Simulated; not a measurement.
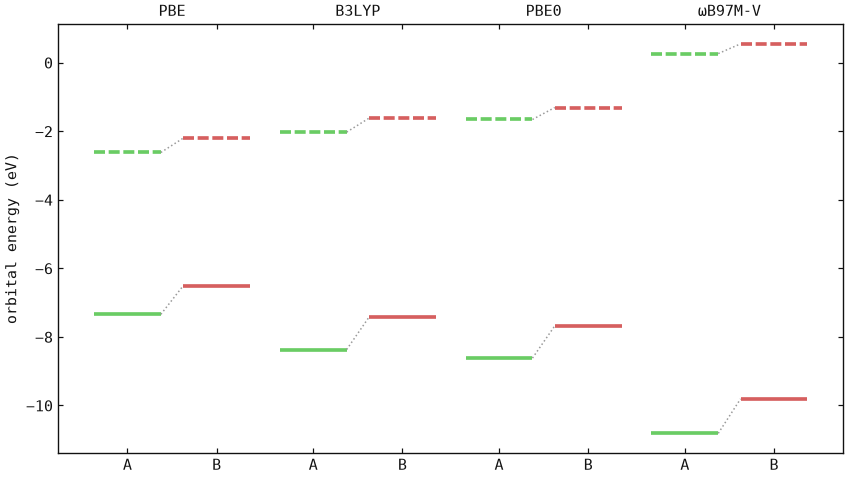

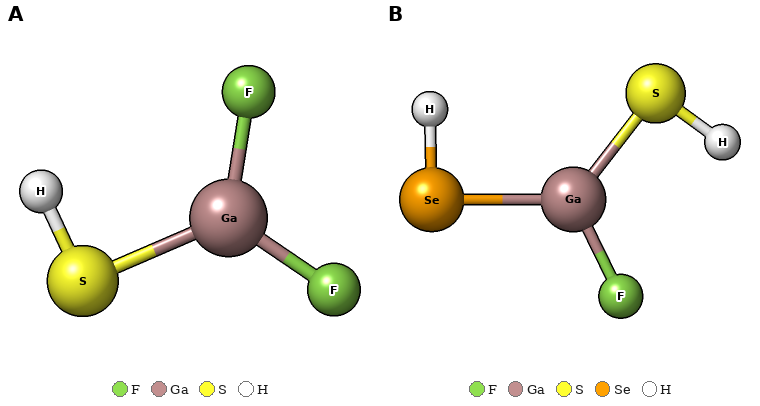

One change: A, GaHSF₂ (SMILES [F][Ga]([F])[SH]), becomes B, GaH₂SeSF (SMILES [F][Ga]([SH])[SeH]). F on Ga is replaced by SeH. HOMO (solid) and LUMO (dashed) computed in def2-TZVPP at PBE0-D4/def2-TZVP geometries, both minima by their frequencies, gas phase. Empty levels above zero depend strongly on the basis.

Question: What does the change do to HOMO and LUMO?

Answer: PBE: the HOMO rises by 0.83 eV, the LUMO rises by 0.42 eV, and the separation goes from 4.72 to 4.31 eV. B3LYP: the HOMO rises by 0.94 eV, the LUMO rises by 0.41 eV, and the separation goes from 6.34 to 5.80 eV. PBE0: the HOMO rises by 0.94 eV, the LUMO rises by 0.35 eV, and the separation goes from 6.96 to 6.37 eV. ωB97M-V: the HOMO rises by 1.00 eV, the LUMO rises by 0.28 eV, and the separation goes from 11.08 to 10.36 eV.

Question: Do the functionals agree on the effect?

Answer: They agree on the direction for both levels; the HOMO shift lies between 0.83 and 1.00 eV and the LUMO shift between 0.28 and 0.42 eV, while the separations themselves differ by up to 6.4 eV between functionals.
